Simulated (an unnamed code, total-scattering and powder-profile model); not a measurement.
## The PDF of CdCu2Si2

Space group I4/mmm (no. 139), a = 3.8928 Å, c = 10.0723 Å.

| site | atom | x | y | z |
| --- | --- | --- | --- | --- |
| 2a | Cd | 0 | 0 | 0 |
| 4d | Cu | 1/2 | 0 | 1/4 |
| 4e | Si | 1/2 | 1/2 | 0.1147 |

The structure is made up (other elements in a known structure type) and was relaxed with DFT (PBEsol) in that symmetry; it need not be stable.

Simulated PDF in the usual small-box form: Gaussian pair peaks weighted by bi bj/⟨b⟩² (atomic numbers for X-rays), the baseline −4πρ₀r, resolution damping and a Fourier cut at Qmax. Settings: X-ray weights (bi = Z), Uiso Cd 0.0047, Cu 0.0055, Si 0.0058 Å², Qmax 20 Å⁻¹, Qdamp 0.06 Å⁻¹, Qbroad 0 Å⁻¹, δ₂ 1 Å², r up to 22.0 Å, spherical particle of diameter 20 Å.

Q: Where are the maxima of G(r), and which pairs make the first ones?

| maximum (Å) | G (Å⁻²) | heaviest pairs near it |
| --- | --- | --- |
| 2.37 | 0.9 | Cu–Si 2.376 Å, 4 per Cu on average |
| 3.15 | 4.5 | Cd–Cu 3.183 Å, 8 per Cd on average |
| 3.89 | 2.0 | Cd–Cd 3.893 Å, 4 per Cd on average; Cu–Cu 3.893 Å, 4 per Cu on average; Cd–Si 3.881 Å, 2 per Cd on average |

Weights bi bj/⟨b⟩² an atom pair: Cd–Cd 3.21, Cd–Cu 1.94, Cd–Si 0.94, Cu–Cu 1.17, Cu–Si 0.57, Si–Si 0.27.

Further pairs under 3.3 Å, not among the heaviest above: Si–Si 2.310 Å, 1 per Si; Cu–Cu 2.753 Å, 4 per Cu; Cd–Si 2.985 Å, 8 per Cd.

Maxima of clear prominence from the shortest distance on, r in Å (G in Å⁻²): 2.37 (0.9), 3.15 (4.5), 3.89 (2.0), 4.57 (-0.2), 5.03 (3.7), 5.70 (2.5), 6.30 (2.2), 6.74 (-0.9), 7.43 (1.2), 7.90 (3.1), 8.35 (0.6), 8.72 (2.0), 9.61 (0.5), 10.03 (1.7), 11.08 (0.9), 11.59 (-0.3), 12.33 (1.1), 12.77 (0.4), 13.32 (0.8), 13.98 (0.2), 14.57 (0.3), 15.93 (0.3).

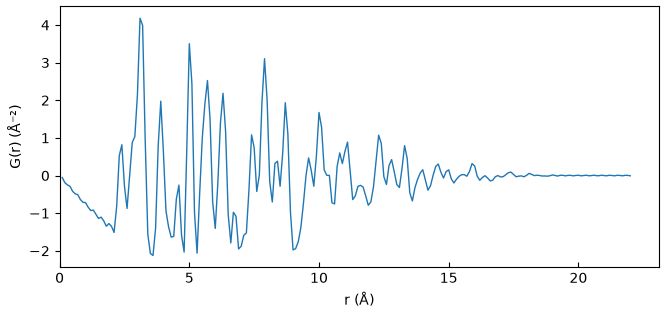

Run time: 58 s on 4 threads of Arm Neoverse V1, shared host (unnamed code, cell relaxation, PBEsol, spin-polarised, CdCu2Si2, 5 atoms, k-mesh 9×9×9, cutoff 420 eV).

[A formula made up here can match a known compound.]
